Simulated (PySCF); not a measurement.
NMR shielding calculation of C₂H₁₀SSi₃

C₂H₁₀SSi₃, computed with GIAO PBE0/pcSseg-1 NMR shielding, non-relativistic, gas phase (PySCF 2.14.0).

The geometry comes from this level: GFN2-xTB, NEB image 0 of 0 to 8. It belongs to a series of runs on one base structure; here: NEB image 0 of 0 to 8. Figures and captions count atoms from 1; the log counts them from 0 in places.

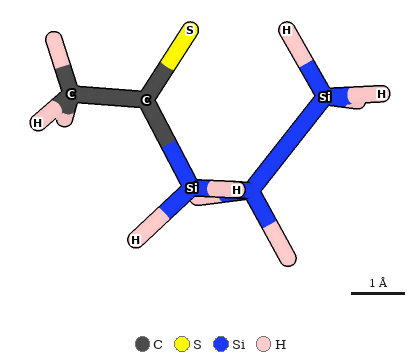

The structure (stick view, seen at a tilt). Bond lengths as drawn: C–C 1.49 Å, C–H 1.09 Å, C–S 1.63 Å, C–Si 1.90 Å, H–Si 1.46 to 1.48 Å and Si–Si 2.32 to 2.33 Å.

Results in brief:

| quantity | value |
| --- | --- |
| outcome | converged |
| total energy | −1348.198587 hartree |
| HOMO | −6.32 eV |
| LUMO | −2.46 eV |
| dipole moment | 2.08 D |
| isotropic shielding, C | −141.7 to 132.3 ppm |
| isotropic shielding, S | −880.0 ppm |
| isotropic shielding, Si | 411.7 to 477.5 ppm |
| isotropic shielding, H | 26.5 to 28.6 ppm |
| hardware | 1 CPU thread, shared host |
| wall time | 50 s |
| peak memory | 0.83 GiB |

Input file:
```
{"job": {"kind": "nmr", "xc": "PBE0", "basis": "pcSseg-1", "pop": false}, "charge": 0, "multiplicity": 1}
C      2.378200    -1.169500    -0.062500
C      1.642700     0.036700     0.397100
S      1.672900     0.487900     1.965200
Si     0.555100     1.001700    -0.818200
Si    -1.602500     0.185700    -0.515100
Si    -2.396800     0.220900     1.664300
H      3.143200    -0.870100    -0.780200
H      2.851000    -1.695700     0.765100
H      1.696100    -1.843100    -0.583300
H      1.182000     0.804800    -2.133900
H      0.723300     2.414500    -0.476400
H     -2.473200     0.930900    -1.438100
H     -1.635900    -1.183900    -1.062600
H     -3.733600    -0.369700     1.775500
H     -2.487100     1.591900     2.167600
H     -1.523000    -0.533900     2.560300
```

The first line tells a small driver script what to run in PySCF; the rest is the geometry in Å.

Launched with:
```bash
OMP_NUM_THREADS=1 python <driver script> task.json out
```

The program's output:
```
coarse grid: 14872 points
cycle   1  E = -1348.1338986511  dE =  1.902e-01  |g| = 3.022e-01  |ddm| = 3.637e+00
cycle   2  E = -1348.1067282308  dE =  2.717e-02  |g| = 4.409e-01  |ddm| = 9.368e-01
cycle   3  E = -1348.1587927311  dE = -5.206e-02  |g| = 1.276e-01  |ddm| = 6.416e-01
cycle   4  E = -1348.1629595548  dE = -4.167e-03  |g| = 3.520e-02  |ddm| = 1.587e-01
cycle   5  E = -1348.1633005661  dE = -3.410e-04  |g| = 3.900e-03  |ddm| = 4.196e-02
cycle   6  E = -1348.1633048446  dE = -4.279e-06  |g| = 1.400e-03  |ddm| = 9.169e-03
final grid: 123664 points
cycle   7  E = -1348.1985672043  dE = -9.268e-06  |g| = 8.747e-03  |ddm| = 2.164e-02
cycle   8  E = -1348.1985036295  dE =  6.357e-05  |g| = 1.728e-02  |ddm| = 2.577e-02
cycle   9  E = -1348.1985860498  dE = -8.242e-05  |g| = 1.912e-03  |ddm| = 1.955e-02
cycle  10  E = -1348.1985870528  dE = -1.003e-06  |g| = 2.151e-04  |ddm| = 2.127e-03
cycle  11  E = -1348.1985870631  dE = -1.026e-08  |g| = 5.055e-05  |ddm| = 2.835e-04
cycle  12  E = -1348.1985870638  dE = -7.976e-10  |g| = 1.602e-05  |ddm| = 1.005e-04
```

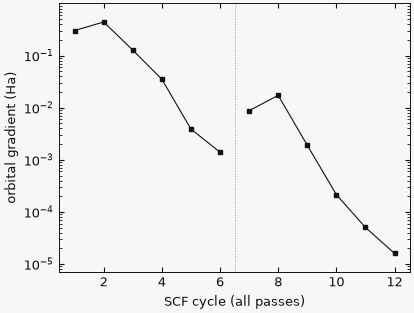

Convergence of the self-consistent field: orbital gradient against the SCF cycle. The dotted line marks the change from a coarse to the final integration grid. The first 6 cycles use a coarse grid, the final grid takes over at cycle 7, and the field converges after 12 cycles in all.

```
converged SCF energy = -1348.1985870638

GIAO shielding tensors (ppm)
atom      isotropic    diamagn.    paramagn.     s11        s22        s33       span
  0 C      132.278     248.163    -115.885     97.412    123.345    176.077     78.665
  1 C     -141.733     264.181    -405.915   -345.816   -244.313    164.929    510.745
  2 S     -880.035    1058.411   -1938.446  -2638.243   -586.603    584.740   3222.983
  3 Si     411.743     882.021    -470.278    375.186    400.788    459.254     84.068
  4 Si     477.474     881.603    -404.129    464.892    476.217    491.312     26.420
  5 Si     466.583     879.951    -413.368    456.411    464.987    478.351     21.940
  6 H       28.109      28.250      -0.141     24.983     28.131     31.214      6.230
  7 H       28.330      29.728      -1.399     25.935     27.309     31.744      5.809
  8 H       28.002      30.689      -2.687     25.529     28.681     29.796      4.267
  9 H       26.488      30.444      -3.956     23.044     25.655     30.764      7.719
 10 H       27.287      30.232      -2.945     24.153     26.017     31.692      7.539
 11 H       28.355      29.385      -1.029     24.702     25.857     34.507      9.805
 12 H       28.387      30.248      -1.861     24.437     26.458     34.267      9.830
 13 H       28.228      28.397      -0.170     24.506     25.724     34.453      9.947
 14 H       28.268      28.902      -0.634     24.945     25.905     33.953      9.007
 15 H       28.581      29.699      -1.117     24.628     28.009     33.107      8.479
```

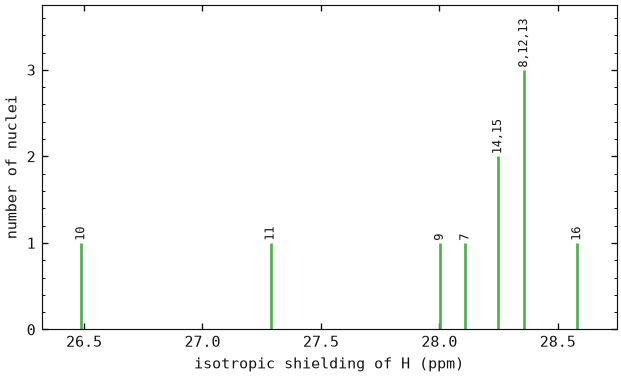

Isotropic shieldings of the hydrogen nuclei in this fixed geometry, labelled by atom number; shielding grows to the right, so chemical shift grows to the left. The least shielded is H10 (26.5 ppm), the most shielded H16 (28.6 ppm).

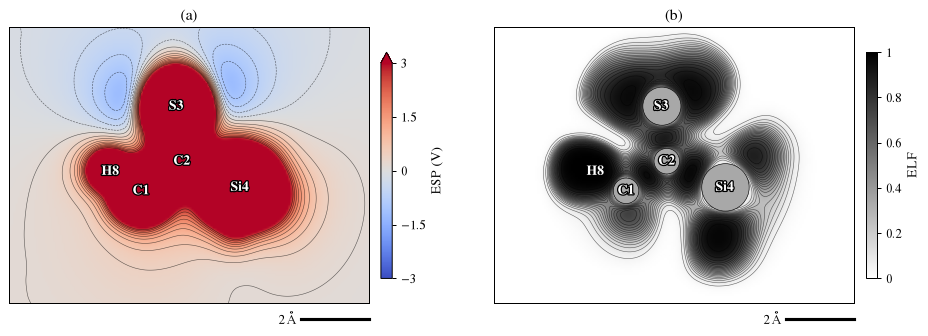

(a) molecular electrostatic potential; (b) ELF on the plane of atoms C1, C2 and Si4. Grey discs, where drawn, cover atomic cores. Atoms in the plane: C, S, Si and H. C–S (1.63 Å): the ELF peaks at about 0.90 between the atoms (localised, shared-pair bonding). C–Si (1.90 Å): the ELF peaks at about 0.95 between the atoms, as expected for localised, shared-pair bonding.

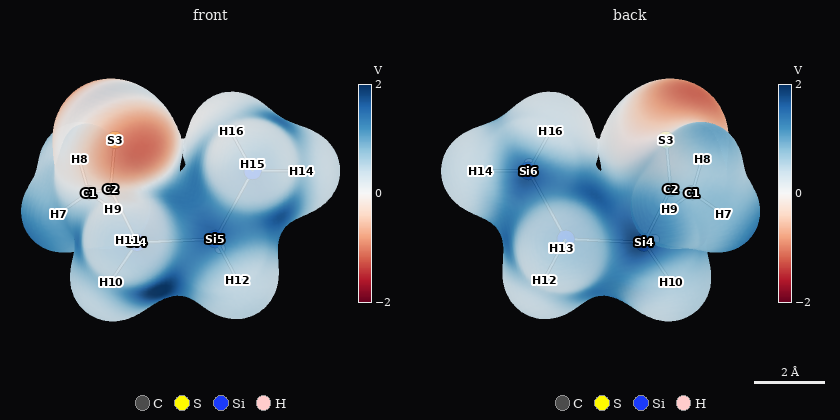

The molecular electrostatic potential painted on the density surface at 0.004 e/bohr³, seen at a tilt and from behind; red is negative and blue positive.

Hardware: one thread of Intel Xeon at 2.7 GHz. The machine was shared with other jobs.
